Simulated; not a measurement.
# WS2/WSe2 (heterobilayer): band edges against the vacuum level

Aim: where the band edges of WS2/WSe2 (heterobilayer) lie below the vacuum, level by level.

Method: density functionals and G0W0, plane waves, PAW, Coulomb interaction cut off across the vacuum.

## Step 1: Starting point

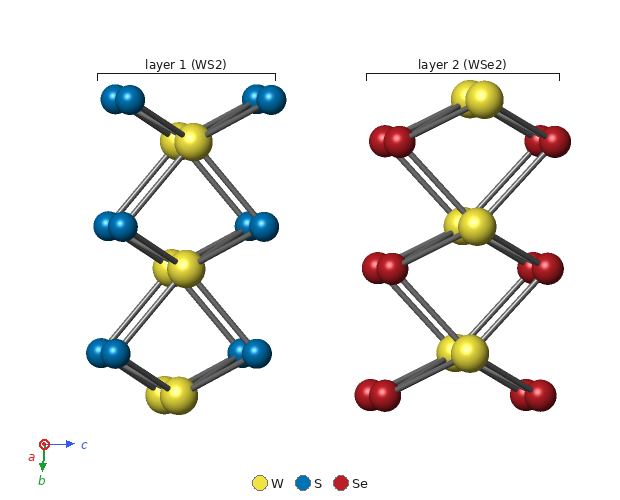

The starting structure, seen from the side, with the c axis across the page (tungsten yellow, sulfur blue, selenium red). 2×3×1 cells are drawn.

The cell holds 6 atoms: 2 W, 2 S and 2 Se. Its edges and angles: a = 3.217 Å, b = 3.217 Å, c = 42.200 Å, α = 90.0°, β = 90.0°, γ = 120.0°. Regions: layer 1 (WS2), 3 atoms (1 W and 2 S); layer 2 (WSe2), 3 atoms (1 W and 2 Se). Vacuum lies along c.

The structure was relaxed with PBE-D3(BJ). In the band run's own cell and settings the largest force is 0.13 eV/Å. The runs that relaxed it are not among those shown. Spin-orbit coupling is left out unless a step names it. The default PAW set here is soft_2. Its files were made with PBE. The Coulomb interaction is cut off across the vacuum.

## Step 2: PBE, 9×9×1 mesh

The cheap functional maps the bands first; the places of the edges decide which points the dearer methods must see.

This step: DFT, PBE, plane waves, PAW.

input.yaml reads:

```yaml
crystal:
  lattice:
    - [3.2169147064, 0.0, 0.0]
    - [-1.6084573532, 2.7859298575, 0.0]
    - [0.0, 0.0, 42.2]
  atoms:
    - { symbol: W, position: [0.3333333333, 0.6666666667, 0.4241976863] }
    - { symbol: S, position: [0.6666666667, 0.3333333333, 0.4610237451] }
    - { symbol: S, position: [0.6666666667, 0.3333333333, 0.3873417235] }
    - { symbol: W, position: [0.6666666667, 0.3333333333, 0.5721340865] }
    - { symbol: Se, position: [0.3333333333, 0.6666666667, 0.6126582765] }
    - { symbol: Se, position: [0.3333333333, 0.6666666667, 0.5316312001] }
  periodic: [true, true, false]
kpoints:
  mp_grid: { grid: [9, 9, 1] }
  band_path:
    path:
      - [0, 0, 0]
      - [0.5, 0, 0]
      - [0.3333333333333, 0.3333333333333, 0]
      - [0, 0, 0]
    npoints: 10
hamiltonian:
  xc: pbe
scf:
  occupations: { method: fermi_dirac, width: 0.02 }
  n_extra_bands: 6
output:
  eigenvalues: true
  forces: true
  stress: true
  write_density: true
  write_potential: true
  elf: true
  volumetric_format: npy
```

Command:

```bash
> dft run input.yaml --threads 3 --pin off --max-ram 92160MiB --backend cuda --events-out ev --progress --plain --runs-dir out --devices 1 --max-vram 13GiB  # rebuilt from the run's record
```

Numbers of over 12 decimals in the logs are rounded to 6 here.

Log:

```text
scf.n_extra_bands = 6 over 36 filled bands (N_el = 72.0): the run solves 42 bands
GPUs: using 1 of 1 available (devices: 1).
Engine: dft, x86_64-unknown-linux-gnu
Pseudopotentials: kind: paw
Pseudopotential: W, paw, valence charge 14, recommended cutoff 420 eV (normal), W.paw
Pseudopotential: S, paw, valence charge 6, recommended cutoff 420 eV (normal), S.paw
Pseudopotential: Se, paw, valence charge 16, recommended cutoff 420 eV (normal), Se.paw
Functional definition: PBE
  parameter kappa = 0.804
  parameter beta = 0.066725
  exchange = pbe_x(kappa = kappa, mu = beta*pi^2/3)
  correlation = pbe_c(beta = beta)
device memory: the entry about to start is reckoned to put 6.1 GiB on a device that reports 43.3 GiB free (of which the cap on the GPU budget leaves the run 13.0 GiB)
GPU FFT provider: cuFFT
GPU libraries: cuBLAS 13.8.2, cuFFT 12.4.0, cuSOLVER 12.3.4
Crystal: 6 atoms, lattice volume = 378.201 Å³
Basis set: ecut = 420 eV, 7521 PW (Γ), exchange–correlation on 48×48×576 points (8 copies of the dense FFT grid, shifted against one another)
Bands: 42, of which v1, the nominal top of the filled ones, is band 36 counted from 1 (35 counted from 0)
Symmetry: 6 space group operations
Space group: P3m1 (ITA 156), of the structure as read, at distance tolerance 7.2e-5 Å
k-points: 12 of 81 (time reversal used)
Non-local potential: W, projectors of the file, l = 0: 3, l = 1: 2, l = 2: 2, l = 3: 1
Non-local potential: S, projectors of the file, l = 0: 2, l = 1: 2, l = 2: 2
Non-local potential: Se, projectors of the file, l = 0: 2, l = 1: 2, l = 2: 3, l = 3: 1
PAW form: soft (Blöchl's): semilocal exchange-correlation on the pseudo side does not see the compensation charge
PAW one-centre angular grid: W, 590 points (default); XC on 64 Gauss nodes
PAW one-centre angular grid: S, 110 points (default); XC on 64 Gauss nodes
PAW one-centre angular grid: Se, 590 points (default); XC on 64 Gauss nodes
Initial density: superposition of atomic densities (neutral atoms: chi_scale 0, normalization atom), corrected by the library's trained network
Initial wavefunctions: pseudopotential atomic-orbital guess
GPU buffer pool allocated for 165888 grid points (all kernels)
GPU transforms: local potential and band sums: pruned to the plane-wave sphere, on 24×24×288
Functional: x = pbe(κ = 0.804, μ = 0.219515), c = pbe(β = 0.066725)
SCF iter   1: F=—  HF=-33515.923718 eV  |F-HF|=—  |Δ(HF+E_count)|=         —  Δρ=2.84e-3  dr2=7.33e-2  ethr=1.77e-3  ⟨swp⟩=13.3  Hψ=3049  notcnv=0
preconditioner: auto → Resta (q_TF=auto, 2.069 Å⁻¹)  ε∞=3.0  [insulator: Δε(μ)=1.105 eV  Ē_g=8.171 eV  σ=0.020 eV  W_gap=1.00  n_scr=26 (ndim 8)  ℏωp=11.5 eV  f_vac=0.691  D(μ)=0.00/eV (n_scr^D=0)  ε∞_Penn≈3.0  vacuum switching on, ρ_ref=4.8e-3 e/Å³]
SCF iter   2: F=—  HF=-33515.935797 eV  |F-HF|=—  |Δ(HF+E_count)|=   1.21e-2  Δρ=2.03e-3  dr2=9.44e-2  ethr=1.02e-4  ⟨swp⟩=4.2  Hψ=1211  notcnv=0  defer=16
SCF iter   3: F=—  HF=-33515.930512 eV  |F-HF|=—  |Δ(HF+E_count)|=   5.29e-3  Δρ=1.11e-3  dr2=5.17e-3  ethr=1.02e-4  ⟨swp⟩=3.3  Hψ=784  notcnv=0  defer=16
SCF iter   4: F=—  HF=-33515.933024 eV  |F-HF|=—  |Δ(HF+E_count)|=   2.51e-3  Δρ=5.01e-4  dr2=2.95e-3  ethr=7.18e-6  ⟨swp⟩=3.5  Hψ=991  notcnv=0  defer=16
SCF iter   5: F=—  HF=-33515.932839 eV  |F-HF|=—  |Δ(HF+E_count)|=   1.85e-4  Δρ=1.24e-4  dr2=7.38e-5  ethr=4.09e-6  ⟨swp⟩=2.7  Hψ=761  notcnv=0  defer=16
SCF iter   6: F=—  HF=-33515.933251 eV  |F-HF|=—  |Δ(HF+E_count)|=   4.12e-4  Δρ=6.90e-5  dr2=4.88e-5  ethr=1.03e-7  ⟨swp⟩=3.8  Hψ=1154  notcnv=0  defer=16
SCF iter   7: F=—  HF=-33515.933250 eV  |F-HF|=—  |Δ(HF+E_count)|=   4.37e-7  Δρ=2.65e-5  dr2=8.92e-6  ethr=6.77e-8  ⟨swp⟩=2.6  Hψ=692  notcnv=0  defer=16
SCF iter   8: F=—  HF=-33515.933251 eV  |F-HF|=—  |Δ(HF+E_count)|=   4.95e-7  Δρ=9.87e-6  dr2=7.45e-7  ethr=1.24e-8  ⟨swp⟩=3.2  Hψ=898  notcnv=0  defer=16
SCF iter   9: F=—  HF=-33515.933251 eV  |F-HF|=—  |Δ(HF+E_count)|=   1.85e-7  Δρ=7.16e-6  dr2=5.10e-7  ethr=1.03e-9  ⟨swp⟩=3.2  Hψ=1073  notcnv=0  defer=16
SCF iter  10: F=-33515.933251 eV  HF=-33515.933251 eV  |F-HF|=2.43e-8  |Δ(HF+E_count)|=   4.97e-8  Δρ=2.26e-6  dr2=3.27e-8  ethr=1.39e-10  ⟨swp⟩=25.8  Hψ=6658  notcnv=0
SCF 1 converged in 10 iterations: F = -33515.933251 eV  dr2 = 3.27e-8
  Residual-converged pass: ⟨swp⟩=1.2  Hψ=554  notcnv=0  max |occ|·‖R‖ = 7.0e-9 eV (tolerance 1.0e-8 eV)  dr2=3.27e-8  dr2_onsite=4.65e-9  max |Δocc| = 4.9e-20
[...]
device memory: the entry about to start is reckoned to put 4.1 GiB on a device that reports 43.2 GiB free (of which the cap on the GPU budget leaves the run 13.0 GiB)
NSCF: frozen V_eff on 31 k-points
WARN: The input density's exchange-correlation potential varies sharply where the density is thin. Do not read a vacuum level from v_tot or v_xc, or from such a field of the output density. On a cell that repeats whose density bears no net charge and no dipole along the vacuum's axis use v_es (v_loc + v_h of the components); under efield.dipole_correction with no amplitude use v_es + v_field, which holds any external [...]
SCF converged after 10 iterations
Free energy (F): -33515.933251 eV
Harris-Foulkes:  -33515.933251 eV  (|F-HF|=2.43e-8)
Internal energy: -33515.933251 eV  (E = F + TS)
E sigma→0 (E₀):  -33515.933251 eV
Fermi energy:    -4.550865 eV
--- Per-component energies (eV) ---
  E_band       = -2278.059817
  E_kinetic    = 1356.163875
  E_local      = -361395.414718  (includes V_loc(G=0)·N_el)
  E_nonlocal   = -1132.679091
  E_hartree    = 179784.391880
  E_xc         = -938.857145
  E_vxc        = -852.034529  (∫ρ·V_xc dr)
  E_paw        = -22148.548645  (= ΣΔE_a)
  E_vpaw       = 177.184728  (= ΣTr[D̂ρ^β])
  E_aug_tail   = -0.001320  (compensation charges beyond the density's cutoff)
  E_ewald      = 170959.011913
  E_smearing   = -0.000000  (= −TS)
  E_closure    = 0.000000  (closes the sum)
  Σ components = -33515.933251   (vs F -33515.933251, Δ=0.00e0)
--- Forces (eV/Å), atoms counted from 1 ---
  atom   1  W      0.00000000     0.00000000    -0.09014559
  atom   2  S      0.00000000    -0.00000000    -0.02301804
  atom   3  S      0.00000000    -0.00000000    -0.11315762
  atom   4  W     -0.00000000    -0.00000000     0.07466437
  atom   5  Se     0.00000000     0.00000000     0.13213855
  atom   6  Se     0.00000000     0.00000000     0.01950714
  max |Σ_I F_I| component: 1.12e-5 eV/Å
--- 2D stress c σ (N/m, compression-positive) ---
        4.308773       0.000000       0.000000
        0.000000       4.308773       0.000000
        0.000000       0.000000       0.000000
  P = ½ c Tr σ = 4.3088 N/m
--- Band table (eV; the first three rows and the last of 12) ---
  k-point 0: bands = [... 32 lower, -5.9989, -5.9989, -5.8503, -5.1056, -2.9258, -2.9258, -2.7350, -2.7350, ... 2 higher]
  k-point 1: bands = [... 32 lower, -6.3264, -6.1224, -5.8719, -5.3746, -3.0622, -2.9999, -2.9062, -2.5732, ... 2 higher]
  k-point 2: bands = [... 32 lower, -6.6339, -6.4867, -6.3235, -5.9886, -3.4401, -3.1912, -3.0315, -2.6943, ... 2 higher]
  k-point 11: bands = [... 32 lower, -7.9149, -7.5719, -5.7547, -5.0403, -4.0618, -3.0614, -2.7253, -2.0423, ... 2 higher]
```

It took 9.9 s on 1 × NVIDIA H100 80GB HBM3 (shared by 6 runs) with 3 threads of AMD EPYC 7R13 (Zen 3), shared host; peak memory 1.1 GiB.

The column dr2 measures how far the density is from self-consistency, as an energy; F and HF (Harris–Foulkes) agree once it is small.

This step gave:

```
filled bands                    : 36
gap                             : 0.9785 eV
valence top at                  : K
conduction bottom at            : K
least direct gap                : 0.9785 eV
cell height                     : 42.2 Å
thickness between outer atoms   : 9.508 Å
ionisation potential (top face) : 4.992 eV
electron affinity (top face)    : 4.014 eV
```

The gap is direct, at (0.333, 0.333, 0.000).

Planar mean of the electrostatic potential energy against height above the sheet's middle:

| height above the sheet's middle (Å) | planar mean of the electrostatic potential energy (eV) |
| --- | --- |
| -11 | 0.0483 |
| -10 | 0.0482 |
| -9 | 0.0481 |
| -8 | 0.0459 |
| -7 | 0.00292 |
| -6 | -0.943 |
| -5 | -12.2 |
| -4 | -12.9 |
| -3 | -21.7 |
| -2 | -13.3 |
| -1 | -6.70 |
| 0 | -1.31 |
| 1 | -9.61 |
| 2 | -10.8 |
| 3 | -21.9 |
| 4 | -10.9 |
| 5 | -9.87 |
| 6 | -1.41 |
| 7 | -0.118 |
| 8 | -0.0522 |
| 9 | -0.0485 |
| 10 | -0.0482 |
| 11 | -0.0483 |

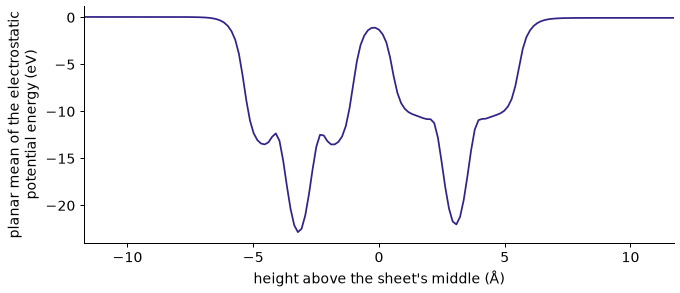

Planar mean of the electrostatic potential energy against height above the sheet's middle.

## Step 3: HSE06, 9×9×1 mesh

The screened hybrid is the usual rung above semilocal functionals: a quarter of exact exchange, cut off beyond a few ångström.

This step: DFT, HSE06, plane waves, PAW.

Changes to input.yaml since step 2:

```diff
@@ -16,12 +16,8 @@
   band_path:
-    path:
-      - [0, 0, 0]
-      - [0.5, 0, 0]
-      - [0.3333333333333, 0.3333333333333, 0]
-      - [0, 0, 0]
-    npoints: 10
+    path: [[0.0, 0.0, 0.0], [0.5, 0.0, 0.0], [0.3333333333, 0.3333333333, 0.0]]
+    npoints: 1
 hamiltonian:
-  xc: pbe
+  xc: hse06
 scf:
-  occupations: { method: fermi_dirac, width: 0.02 }
+  occupations: { method: fixed }
   n_extra_bands: 6
@@ -29,7 +25 @@
   eigenvalues: true
-  forces: true
-  stress: true
-  write_density: true
-  write_potential: true
-  elf: true
-  volumetric_format: npy
```

Log:

```text
[...]
GPUs: using 1 of 1 available (devices: 1).
[...]
davidson cushion auto → on  (no smearing: the cushion is to keep the highest requested band from converging to the state above it; pin scf.eigensolver.cushion to override)
[...]
GPU FFT provider: cuFFT
GPU libraries: cuBLAS 13.8.2, cuFFT 12.4.0, cuSOLVER 12.3.4
Crystal: 6 atoms, lattice volume = 378.201 Å³
Basis set: ecut = 420 eV, 7521 PW (Γ)
Bands: 42, of which v1, the nominal top of the filled ones, is band 36 counted from 1 (35 counted from 0)
[... 1 set-up line left out ...]
[...]
k-points: 12 of 81 (time reversal used)
[...]
GPU buffer pool allocated for 165888 grid points (all kernels)
[...]
SCF iter   1: F=—  HF=-33515.927138 eV  |F-HF|=—  |Δ(HF+E_count)|=         —  Δρ=3.65e-3  dr2=1.10e-1  ethr=1.77e-3  ⟨swp⟩=7.8  Hψ=2364  notcnv=0
[...]
NSCF: frozen V_eff on 3 k-points
hybrid SCF converged: 2 outer / 16 inner (+8 warm-up), last move |dexx| = 2.55e-6 eV, tail = 1.57e-7 eV
Stability not checked: this state was not tested for a lower state beside it, because the functional holds exact exchange (a hybrid, or Hartree-Fock), whose exchange loop this test does not read (fock_operator; see scf.lower_state_search)
Free energy (F): -33521.942217 eV
Frozen-core exchange: fock
[...]
Internal energy: -33521.942217 eV  (E = F + TS)
E sigma→0 (E₀):  -33521.942217 eV
Fermi energy:    -5.411706 eV
[...]
--- Band table (eV; the first three rows and the last of 12) ---
  k-point 0: bands = [... 32 lower, -6.5007, -6.5007, -6.3132, -5.5037, -2.6328, -2.6328, -2.4748, -2.4748, ... 2 higher]
  k-point 1: bands = [... 32 lower, -6.8682, -6.6762, -6.3523, -5.8044, -2.8194, -2.7204, -2.6678, -2.2426, ... 2 higher]
  k-point 2: bands = [... 32 lower, -7.2721, -7.1108, -6.8642, -6.4899, -3.2536, -2.9814, -2.8080, -2.3900, ... 2 higher]
  k-point 11: bands = [... 32 lower, -8.7479, -8.3177, -6.1705, -5.4117, -4.0266, -2.9103, -2.4446, -1.6743, ... 2 higher]
  the weakly bound empty levels are not read free of the cell's end (exact_exchange)
```

The job ended after 51 s (1 × NVIDIA H100 80GB HBM3 (shared by 6 runs) with 3 threads; peak memory 2.1 GiB; 71 s of CPU time).

This step gave:

| Property | Result |
| --- | --- |
| gap | 1.385 eV |
| valence top at | K |
| conduction bottom at | K |
| least direct gap | 1.385 eV |
| cell height | 42.2 Å |
| thickness between outer atoms | 9.508 Å |
| ionisation potential (top face) | 5.382 eV |
| electron affinity (top face) | 3.997 eV |
| exact-exchange fraction | 0.25 |

The gap stands +0.41 eV against PBE.

## Step 4: G0W0@PBE, 339 bands, 9×9×1 mesh

G0W0 replaces the xc potential by the self-energy, built once from these orbitals. Only a window of levels is corrected, while the sums run over the empty bands that the input names.

This step: G0W0 on PBE, plane waves, PAW.

Changes to input.yaml since step 3:

```diff
@@ -15,11 +15,11 @@
   mp_grid: { grid: [9, 9, 1] }
-  band_path:
-    path: [[0.0, 0.0, 0.0], [0.5, 0.0, 0.0], [0.3333333333, 0.3333333333, 0.0]]
-    npoints: 1
 hamiltonian:
-  xc: hse06
+  xc: pbe
 scf:
   occupations: { method: fixed }
-  n_extra_bands: 6
-output:
-  eigenvalues: true
+gw:
+  n_empty_bands: 303
+  ecut_chi: 50
+  qp_bands: [v2, c2]
+  qp_kpoints: band_edges
+  screening: { model: contour_deformation }
```

Log:

```text
GPUs: using 1 of 1 available (devices: 1).
[...]
GPU FFT provider: cuFFT
GPU libraries: cuBLAS 13.8.2, cuFFT 12.4.0, cuSOLVER 12.3.4
Crystal: 6 atoms, lattice volume = 378.201 Å³
Basis set: ecut = 420 eV, 7521 PW (Γ)
Bands: 44, of which v1, the nominal top of the filled ones, is band 36 counted from 1 (35 counted from 0)
[... 1 set-up line left out ...]
[...]
k-points: 12 of 81 (time reversal used)
[...]
4    38     -2.6818   -15.2686    -4.2501   -20.2666  0.7253    -1.9127    -1.9340  root *
[...]
11    35     -5.7546   -18.7446     0.6732   -18.1608  0.7482    -5.6653    -5.6652  root
    11    36     -5.0401   -18.3565     0.7264   -17.6855  0.7504    -4.9847    -4.9846  root
    11    37     -4.0617   -15.7870    -3.1929   -19.7193  0.7488    -3.3106    -3.3223  root
    11    38     -3.0613   -15.7576    -3.4992   -19.9777  0.7462    -2.3284    -2.3404  root
[key lines of the parts left out:]
SCF converged after 10 iterations
Free energy (F): -33515.933293 eV
Fermi energy:    -5.040141 eV
```

It took 38 s on 1 × NVIDIA H100 80GB HBM3 (shared by 6 runs) with 3 threads; peak memory 2 GiB.

Numbers from this step:

```
bands summed                                 : 339
plane waves in the screening matrix          : 283
G0W0 gap on the mesh                         : 1.662 eV
k of the valence top                         : 0.3333, 0.3333, 0
k of the conduction bottom                   : 0.3333, 0.3333, 0
starting gap on the mesh                     : 0.9784 eV
least direct G0W0 gap on the computed points : 1.662 eV
```

The gap on the mesh goes from 0.98 eV to 1.66 eV, a correction of +0.68 eV. Between the two edge states, bare exchange in place of the xc potential would open the gap by 4.60 eV, and correlation takes back 3.92 eV.

## Step 5: G0W0@PBE, 769 bands, 9×9×1 mesh

Bands and screening cutoff are moved together, since each hides the error of the other.

Changes to input.yaml since step 4:

```diff
@@ -19,5 +19,6 @@
   occupations: { method: fixed }
+  convergence: { dr2_threshold: 1.0e-10 }
 gw:
-  n_empty_bands: 303
-  ecut_chi: 50
+  n_empty_bands: 733
+  ecut_chi: 90.0
   qp_bands: [v2, c2]
```

Log:

```text
GPUs: using 1 of 1 available (devices: 1).
[...]
GPU FFT provider: cuFFT
GPU libraries: cuBLAS 13.8.2, cuFFT 12.4.0, cuSOLVER 12.3.4
Crystal: 6 atoms, lattice volume = 378.201 Å³
Basis set: ecut = 420 eV, 7521 PW (Γ)
Bands: 44, of which v1, the nominal top of the filled ones, is band 36 counted from 1 (35 counted from 0)
[... 1 set-up line left out ...]
[...]
k-points: 12 of 81 (time reversal used)
[...]
1    38     -2.9994   -13.7756    -4.0186   -18.2855  0.7418    -2.5021    -2.5081  root
[...]
11    35     -5.7541   -18.7446     0.3914   -18.1608  0.7428    -5.9471    -5.9465  root
    11    36     -5.0397   -18.3564     0.4444   -17.6855  0.7454    -5.2670    -5.2662  root
    11    37     -4.0613   -15.7870    -3.4910   -19.7193  0.7422    -3.6163    -3.6200  root
    11    38     -3.0608   -15.7576    -3.8050   -19.9776  0.7395    -2.6421    -2.6458  root
[key lines of the parts left out:]
SCF converged after 14 iterations
Free energy (F): -33515.933293 eV
Fermi energy:    -5.039701 eV
```

Elapsed: 1.8 min, on 1 × NVIDIA H100 80GB HBM3 (shared by 6 runs) with 3 threads; peak memory 3.7 GiB.

Numbers from this step:

* bands summed: 769
* plane waves in the screening matrix: 791
* G0W0 gap on the mesh: 1.646 eV
* k of the valence top: 0.3333, 0.3333, 0
* k of the conduction bottom: 0.3333, 0.3333, 0
* starting gap on the mesh: 0.9784 eV
* least direct G0W0 gap on the computed points: 1.646 eV

Against the run with 9×9×1 mesh, 303 empty bands, screening to 50 eV, the gap moves by −0.016 eV.

## Step 6: Edges on one scale

Energies in eV below the vacuum level of the top face. Times are wall times on 1 × NVIDIA H100 80GB HBM3 (shared by 6 runs) with 3 threads of AMD EPYC 7R13 (Zen 3), shared host, good to a factor of about two.

| level | mesh | ionisation potential | electron affinity | difference | time |
| --- | --- | --- | --- | --- | --- |
| PBE | 9×9×1 | 4.99 | 4.01 | 0.98 | 9.9 s |
| HSE06 | 9×9×1 | 5.38 | 4.00 | 1.39 | 51 s |
| G0W0@PBE, 339 bands | 9×9×1 | 4.94 | 3.27 | 1.66 | 38 s |
| G0W0@PBE, 769 bands | 9×9×1 | 5.22 | 3.57 | 1.65 | 1.8 min |

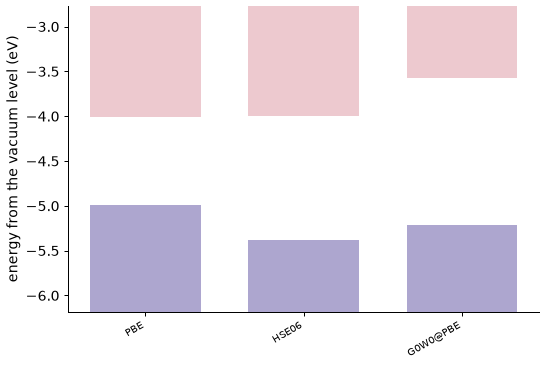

Valence (lower) and conduction (upper) bands against the vacuum level.

## Step 7: Outcome

* PBE: IP 4.99 eV, EA 4.01 eV
* HSE06: IP 5.38 eV, EA 4.00 eV
* G0W0@PBE, 769 bands (short of the band limit): IP 5.22 eV, EA 3.57 eV
* estimated G0W0 limit: IP 5.44 eV, EA 3.81 eV
* known limits: not at the basis limit; coarse mesh for a sheet; no spin-orbit coupling

**Reading.** From 339 to 769 bands the ionisation potential grows by +0.28 eV while the gap changes by −0.02 eV. A line in one over the bands estimates limits of 5.44 eV and 3.81 eV. Against PBE, G0W0 at that limit moves the valence edge by −0.45 eV and the conduction edge by +0.21 eV. The sheet has a dipole: the vacuum levels of its two faces differ (by 0.10 eV in one of the runs), so the bottom face's values shift. Absolute G0W0 levels, the valence edge above all, usually converge more slowly with bands than the gap, and all values hold for this one mesh. The mesh in the plane is coarse for a sheet; gap and any exciton binding can still move on denser ones. The many-body steps are scalar-relativistic: spin-orbit coupling is not in them.

[Paths, hosts, dates, memory and timing lines, banners, echoed tables and standing remarks are left out of the program output.]

[Logs are printed without paths, hosts, clocks, repeated set-up lines and the standing remarks that a program may print on its own settings, such as how far it seeks lower states.]

[Runs of the session that timed out or met a known fault of the program may be left out.]

[Cells called generated may have been cut or substituted from an entry of the Crystallography Open Database or the Materials Project.]

[Hosts, paths, dates, database ids (printed as entryN), source tags and the programs' standing remarks are cut or masked in the printed files.]
